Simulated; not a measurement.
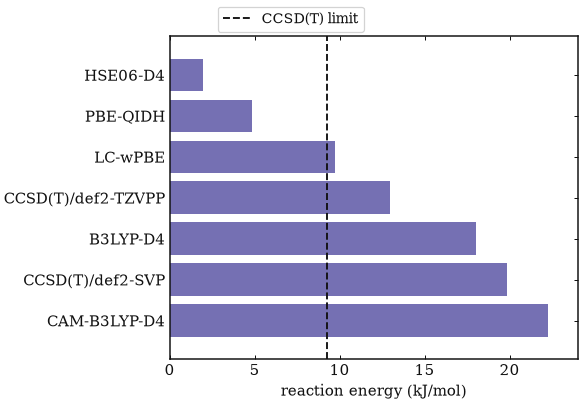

Electronic reaction energy of C₂H₇AlO (CC[O][AlH2]) + H₂Se ([SeH2]) → AlH₃Se ([AlH2][SeH]) + C₂H₆O (CCO) (SMILES in brackets) at several levels (functionals in def2-TZVPP unless a basis is named), isolated molecules at PBE0-D4 triple-zeta geometries, minima by their frequencies, no zero-point or thermal terms. The line is frozen-core CCSD(T) at the basis limit (MP2 extrapolated from triple and quadruple zeta, plus CCSD(T) less MP2 in a smaller set). PBE-QIDH holds a correlation term that converges slowly with the basis, so part of the distance to the limit is basis error. No dispersion term is added to PBE-QIDH and LC-wPBE. The distance of CCSD(T)/def2-TZVPP and CCSD(T)/def2-SVP to the limit includes basis error.

Q: Which level comes closest to the line (CCSD(T) limit), and which misses most?

A: Closest LC-wPBE (9.7 kJ/mol), against 9.3 kJ/mol; farthest CAM-B3LYP-D4 (22.2 kJ/mol).

Q: Give the values.

A:
```
             level  kJ/mol  less CCSD(T) limit
          HSE06-D4     2.0                −7.3
          PBE-QIDH     4.8                −4.4
           LC-wPBE     9.7                 0.5
CCSD(T)/def2-TZVPP    13.0                 3.7
          B3LYP-D4    18.0                 8.8
  CCSD(T)/def2-SVP    19.8                10.6
      CAM-B3LYP-D4    22.2                13.0
     CCSD(T) limit     9.3                 0.0
```

Known limits of this run: no scalar relativity up to krypton; outer-core shells are correlated without core-valence functions, which makes the correlated values less sure; one conformer of each flexible molecule.
